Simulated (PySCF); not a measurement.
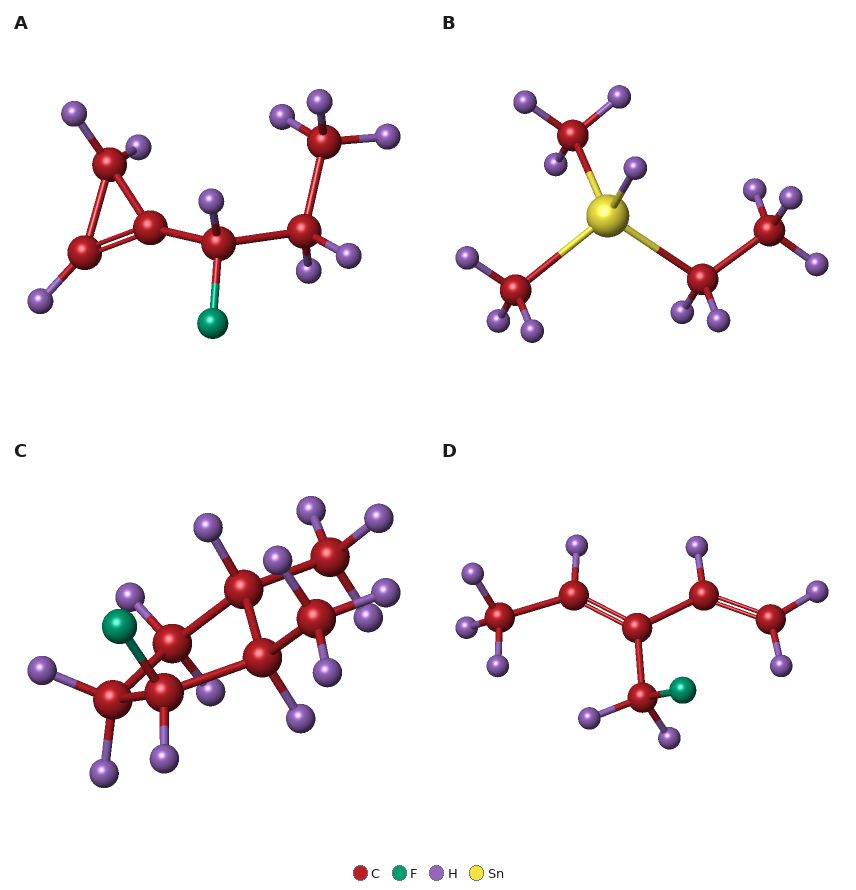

Source: calculation with PySCF.

```xyz
16
charge 0, multiplicity 1
C    -1.7789    0.6165    0.6987
C    -1.2364   -0.7793    0.4429
C    -0.1247   -0.8313   -0.5975
F     0.1249   -2.1486   -0.9142
C     1.1276   -0.1890   -0.1573
C     2.4007   -0.2499    0.0863
C     1.7663    1.0921    0.2923
H    -2.6092    0.5837    1.4192
H    -1.0090    1.2865    1.1077
H    -2.1618    1.0754   -0.2267
H    -2.0361   -1.4433    0.0771
H    -0.8544   -1.2290    1.3739
H    -0.4684   -0.3238   -1.5208
H     3.3208   -0.8260    0.1199
H     1.9371    1.9022   -0.4367
H     1.5846    1.4662    1.3136
```

Which picture belongs to the input above?

Answer. A. The file holds C6H9F, `CC[C@H](F)C1=CC1`.

Cost: 4 timed runs behind this (inputs of 16 to 21 atoms) took 17 s to 2.3 min of wall time each, on one thread of Arm Neoverse V2. The hosts were shared with other jobs, which can slow a run.
